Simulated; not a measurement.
**CH$_{4}$GeS: density, localisation and related maps**

```
atom    x (Å)    y (Å)    z (Å)
   S   0.0221  -2.2666   0.8318
   C  -0.5530  -0.9928   0.0387
  Ge   0.3685   0.7345  -0.0932
   H  -1.5296  -1.0705  -0.4515
   H   0.2464   1.2619  -1.5276
   H  -0.3227   1.7196   0.8558
   H   1.8296   0.5458   0.3003
```

The calculation used an electronic-structure code, UKS BHLYP-D4/def2-SVP.

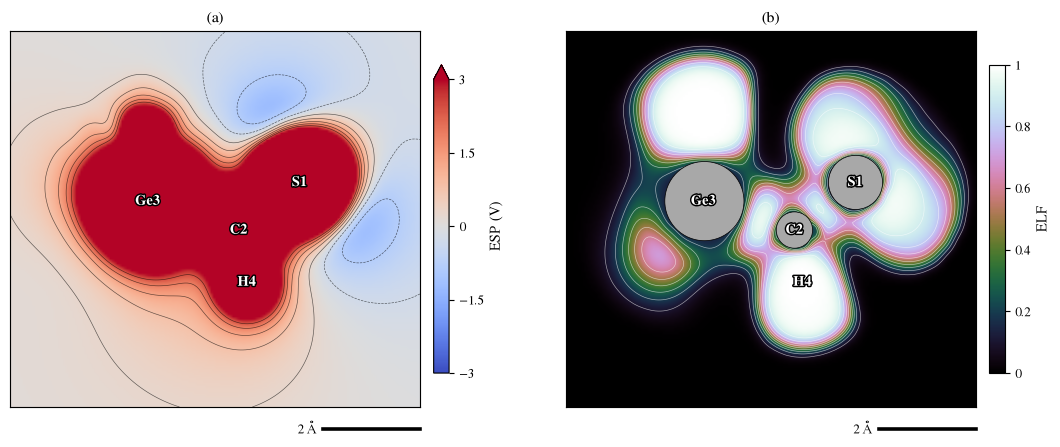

Figure 1. (a) electrostatic potential; (b) electron localisation function on the plane of atoms S1, C2 and Ge3. Grey discs cover the atomic cores in the ELF map.

### Describe what can be read from this map.

The plane passes through S, C, Ge and H nuclei.
C–S (1.61 Å): the ELF peaks at about 0.90 between the atoms: a covalent bond.
C–Ge (1.96 Å): the ELF peaks at about 0.95 in the valence shell of C, 0.7 Å from its nucleus, and is about 0.70 at the midpoint.
C–H (1.10 Å): the ELF climbs to about 1 towards the hydrogen, as it does in any bond to H (a covalent bond by its length).
The ELF also peaks beside S1, away from the bonds: lone-pair regions.
In this plane, outside the dense part of the molecule, the potential is most negative (−1.2 V) near S1.

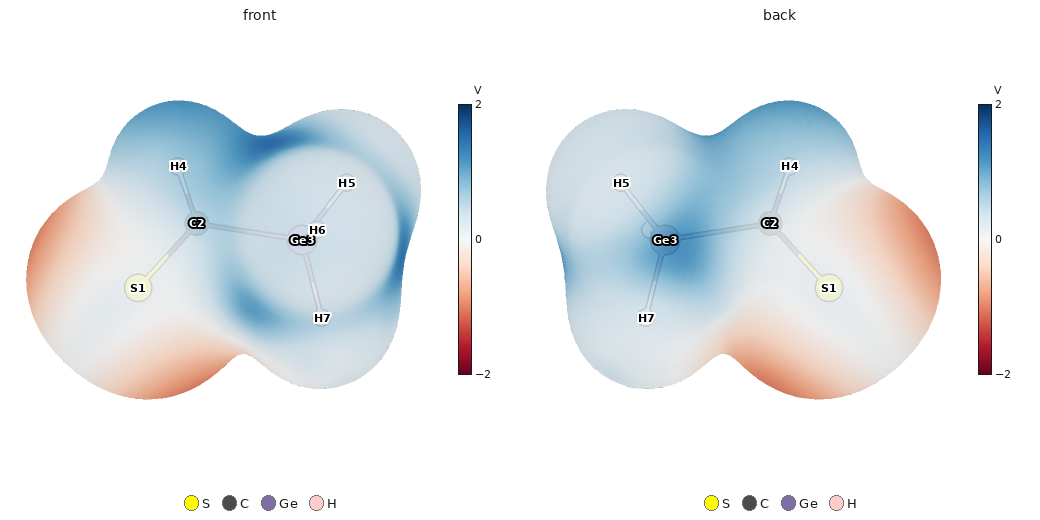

Figure 2. The molecular electrostatic potential painted on the density surface at 0.002 e/bohr³, seen from the front and from behind; red is negative and blue positive.

### Where is the surface potential most negative and most positive?

The most negative region (about −1.0 V) lies over S1, the most positive (about +1.5 V) over Ge3.

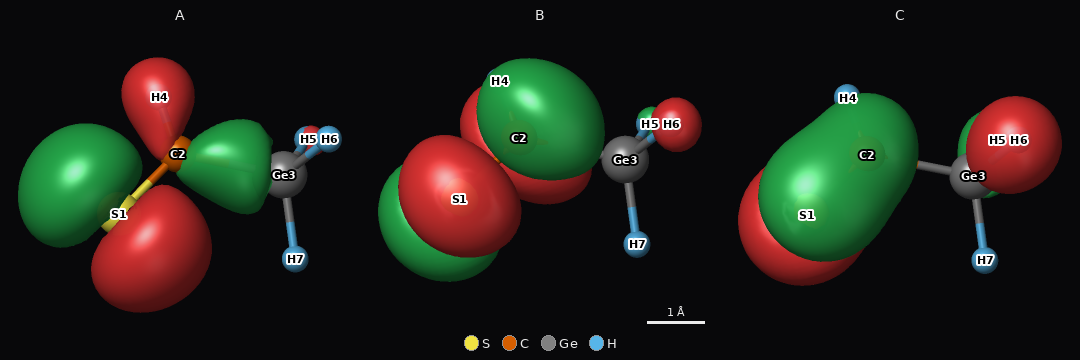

Figure 3. Three frontier orbitals at ±0.1 Å⁻³ᐟ² (green and red are the two phases), in no order.

### Which picture is the HOMO−1, the HOMO and the LUMO?

C is the HOMO−1 (−9.73 eV). It lies mainly on S1 (about 50 %), C2 (about 30 %), Ge3 (about 10 %) and H6 (about 5 %); π-bonding across S1–C2. A is the HOMO (−7.33 eV). Its weight (Hirshfeld) is mainly on S1 (about 75 %), C2 (about 10 %) and Ge3 (about 5 %); largely a lone pair of S1. B is the LUMO (−1.36 eV). It lies mainly on S1 (about 45 %), C2 (about 40 %) and Ge3 (about 10 %); π-antibonding (π*) across S1–C2.

### What is the HOMO–LUMO gap?

5.97 eV between the orbital energies.

Timing: the BHLYP-D4/def2-SVP relaxation behind this (7 atoms in its input) took 67 s on 2 threads of AMD EPYC 7R13 (Zen 3), with a peak memory of 0.27 GiB. The command was `dft run input.yaml --threads 2 --pin off --max-ram 3072MiB --backend cpu --events-out ev --progress --plain --runs-dir out`. The host was shared, and the program was a development build.
